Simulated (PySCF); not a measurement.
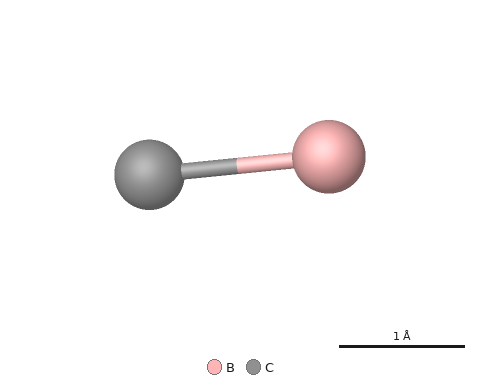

A diatomic species, drawn at its M06-2X/6-31G(d,p) (UKS) bond length. State: charge +1, triplet. Singly occupied orbitals: π↑↑. Program: PySCF 2.14.0; non-relativistic.

Give the equilibrium distance, the harmonic wavenumber and the dissociation energy to ground-configuration atoms with CAM-B3LYP/6-31G(d,p) (UKS); M06-2X/6-31G(d,p) (UKS).

The species is CB(+).

| level | r_e (Å) | ω_e (cm⁻¹) | D_e (eV) |
| --- | --- | --- | --- |
| CAM-B3LYP/6-31G(d,p) (UKS) | 1.471 | 1263 | 2.50 |
| M06-2X/6-31G(d,p) (UKS) | 1.473 | 1266 | 2.41 |

The determinant isn't a pure spin state (⟨S²⟩ up to 2.77).
